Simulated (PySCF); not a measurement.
**C2H4O (acetaldehyde): levels of theory compared**

Wanted: a comparison of 6 runs (B3LYP/def2-SVPD, SVWN5/def2-SVPD, TPSS/def2-SVPD, r2SCAN/def2-SVPD, revPBE/def2-SVPD, CCSD(T)/def2-SVPD) of C2H4O (acetaldehyde). 

Program for the calculation: PySCF 2.14.0.

1 further run of the same task is left out (set aside as unsound or not needed).

## (1) The system as given

C2H4O: 7 atoms, total charge 0, spin state singlet. As SMILES, `CC=O`. The shape is that of a PBE0-D4/def2-TZVP optimisation.

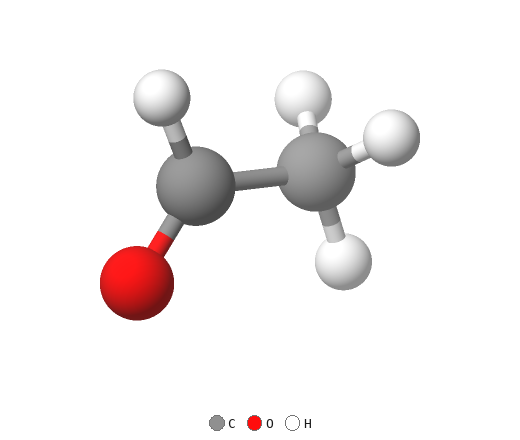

The structure, seen from a chosen angle (carbon grey, oxygen red, hydrogen white).

## (2) The energy at B3LYP/def2-SVPD (run 1)

File start.xyz:

```xyz
7
C2H4O
C     -0.499870     0.318980    -0.256180
C      0.667960    -0.423170     0.307880
O      1.559240    -0.892950    -0.343730
H     -1.426940    -0.181110     0.041630
H     -0.436060     0.378160    -1.341720
H     -0.535360     1.324010     0.176110
H      0.671030    -0.523920     1.416030
```

File run.py:

```python
# CC=O
from pyscf import gto, dft

mol = gto.M(
    atom='start.xyz',
    spin=0,
    basis='def2-svpd',
    max_memory=1860,
    verbose=3,
)

mf = dft.RKS(mol)
mf.xc = 'b3lyp'
mf.conv_tol = 1e-10
mf.grids.level = 5
mf.kernel()
if not mf.converged:
    mf = mf.newton().run(mf.mo_coeff, mf.mo_occ)

energy = mf.e_tot
print('E(%s) = %.9f' % ('B3LYP', energy))
```

Command:

```bash
$ OMP_NUM_THREADS=1 python run.py
```

Standard output:

```text
converged SCF energy = -153.729918975272
E(B3LYP) = -153.729918975
```

Run time: 13 s. Hardware: 1 thread of Arm Neoverse V2, shared host; peak memory 0.47 GiB.

## (3) The energy at SVWN5/def2-SVPD (run 2)

File input.py:

```python
from pyscf import gto, dft

mol = gto.M(
    atom='''
C   -0.499870   0.318980  -0.256180
C    0.667960  -0.423170   0.307880
O    1.559240  -0.892950  -0.343730
H   -1.426940  -0.181110   0.041630
H   -0.436060   0.378160  -1.341720
H   -0.535360   1.324010   0.176110
H    0.671030  -0.523920   1.416030
''',
    basis='def2-svpd',
    verbose=3,
    max_memory=1860,
)

ks = dft.RKS(mol, xc='svwn')
ks.grids.level = 5
ks.conv_tol = 1e-10
ks.kernel()
if not ks.converged:
    ks = ks.newton().run(ks.mo_coeff, ks.mo_occ)

etot = ks.e_tot
print('E = %.10f Eh' % etot)
```

Command:

```bash
$ OMP_NUM_THREADS=1 python input.py
```

Standard output:

```text
converged SCF energy = -152.447998766238
E = -152.4479987662 Eh
```

Run time: 9 s. Hardware: 1 thread of Arm Neoverse V2, shared host; peak memory 0.32 GiB.

Runs 3 to 5 aren't shown in full; the table further down has their settings and results.

## (4) The energy at CCSD(T)/def2-SVPD (run 6)

File input.xyz:

```xyz
7

C     -0.499870     0.318980    -0.256180
C      0.667960    -0.423170     0.307880
O      1.559240    -0.892950    -0.343730
H     -1.426940    -0.181110     0.041630
H     -0.436060     0.378160    -1.341720
H     -0.535360     1.324010     0.176110
H      0.671030    -0.523920     1.416030
```

File calc.py:

```python
# CC=O
from pyscf import gto, cc

system = gto.Mole()
system.atom = 'input.xyz'
system.basis = 'def2-svpd'
system.verbose = 3
system.max_memory = 1860
system.spin = 0
system.build()

mf = system.RHF()
mf.conv_tol = 1e-10
mf.kernel()
if not mf.converged:
    mf = mf.newton().run(mf.mo_coeff, mf.mo_occ)

mycc = cc.CCSD(mf, frozen=3)
mycc.kernel()
e_t = mycc.ccsd_t()
energy = mycc.e_tot + e_t
print('E = %.10f Eh' % energy)
```

Command:

```bash
$ OMP_NUM_THREADS=1 python calc.py
```

Standard output:

```text
converged SCF energy = -152.810561086231
E(CCSD) = -153.3125139174135  E_corr = -0.5019528311823449
CCSD(T) correction = -0.0170739190488381
E = -153.3295878365 Eh
```

Run time: 30 s. Hardware: 1 thread of Arm Neoverse V2, shared host; peak memory 0.56 GiB.

## (5) The series

| run | level | integration grid | frozen core orbitals | energy (Eh) | dipole moment (D) of the reference | HOMO energy (eV) | LUMO energy (eV) | wall time |
| --- | --- | --- | --- | --- | --- | --- | --- | --- |
| 1 | B3LYP/def2-SVPD | 5 | – | -153.729919 | 2.91 | -7.36 | -1.08 | 13 s |
| 2 | SVWN5/def2-SVPD | 5 | – | -152.447999 | 2.88 | -6.07 | -2.24 | 9 s |
| 3 | TPSS/def2-SVPD | 5 | – | -153.751315 | 2.79 | -6.06 | -1.79 | 28 s |
| 4 | r2SCAN/def2-SVPD | 5 | – | -153.634207 | 2.88 | -6.27 | -1.71 | 28 s |
| 5 | revPBE/def2-SVPD | 5 | – | -153.684442 | 2.75 | -5.92 | -1.91 | 13 s |
| 6 | CCSD(T)/def2-SVPD | – | 3 | -153.329588 | 3.26 | -11.69 | 2.61 | 30 s |

## (6) Outcome

| quantity | value |
| --- | --- |
| run 6: total energy | -153.32959 Eh |
| run 6: dipole moment (Hartree–Fock density) | 3.26 D |
| run 6: HOMO energy (Hartree–Fock orbitals) | -11.69 eV |
| run 6: LUMO energy (Hartree–Fock orbitals) | 2.61 eV |
| run 6: HOMO–LUMO gap (Hartree–Fock orbitals) | 14.30 eV |
| run 6: correlation energy (3 core orbitals frozen) | -519.0 mEh |
| run 6: (T) correction | -17.07 mEh |
| run 6: T1 diagnostic | 0.015 |

Over runs 1, 2, 3, 4, 5 the dipole moment (its size) runs from 2.75 D (revPBE/def2-SVPD) to 2.91 D (B3LYP/def2-SVPD). Over runs 1, 2, 3, 4, 5 the HOMO–LUMO gap runs from 3.83 eV (SVWN5/def2-SVPD) to 6.28 eV (B3LYP/def2-SVPD). Totals of different functionals can't be ranked against each other. All runs together took 2 min, the longest 30 s.
